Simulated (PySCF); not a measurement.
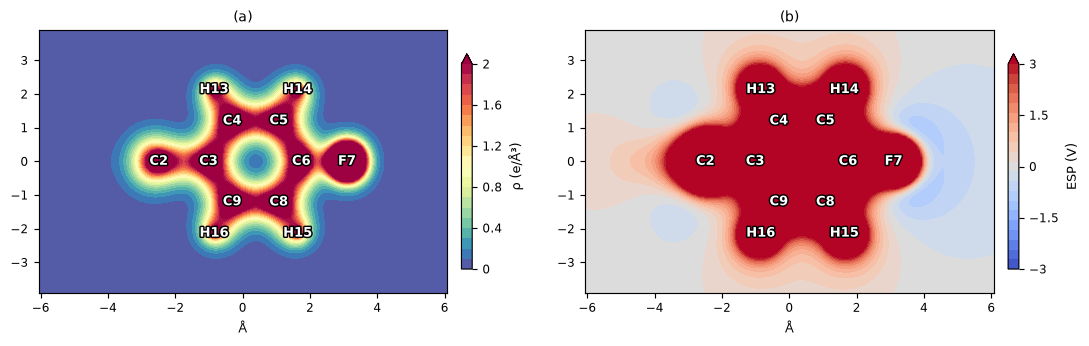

The picture shows: C$_{8}$H$_{7}$F (SMILES C=Cc1ccc(F)cc1). (a) total electron density; (b) molecular electrostatic potential on the plane of atoms C2, C3 and C9.

Geometry: GFN2-xTB; a saddle point, not a minimum.

Theory: B3LYP/pcSseg-1, SCF density, gas phase, non-relativistic in PySCF.

The calculation's input:

```
{"job": {"kind": "nmr", "xc": "B3LYP", "basis": "pcSseg-1", "pop": false}, "charge": 0, "multiplicity": 1}
C      0.815727    -2.227623    -1.518878
C      0.181523    -1.897358    -0.409370
C     -0.030894    -0.501664     0.027736
C     -1.169544     0.192818    -0.365951
C     -1.377288     1.498220     0.041043
C     -0.430566     2.100332     0.848786
F     -0.626287     3.375442     1.250909
C      0.710970     1.435476     1.256388
C      0.903605     0.130500     0.840687
H      1.221292    -1.478518    -2.179108
H      0.956018    -3.253885    -1.813073
H     -0.222010    -2.659654     0.246669
H     -1.896323    -0.294270    -0.998960
H     -2.255468     2.047968    -0.258919
H      1.429204     1.937276     1.885464
H      1.790042    -0.405060     1.146576
```

Launched as:

```sh
OMP_NUM_THREADS=1 python ens_run.py task.json out
```

**Describe what can be read from this map.**

- Atoms in the plane: C, F and H.
- C–F (1.35 Å): ρ is about 2.2 e/Å³ halfway, with its minimum of 1.7 e/Å³ about 0.5 Å from C.
- C–H (1.08 Å): ρ is about 2 e/Å³ halfway.
- C–C (1.38 Å): ρ at the midpoint is about 2.1 e/Å³.
- C–C (1.48 Å): the density is about 1.8 e/Å³ at the midpoint.
- Outside the dense part of the molecule the potential is most negative (−0.9 V) near F7.

The B3LYP/pcSseg-1 NMR shielding run behind this (16 atoms in its input) took 50 s (wall time) on one thread of Arm Neoverse N1, with a peak memory of 0.9 GiB. The host was shared, so the time is rough.
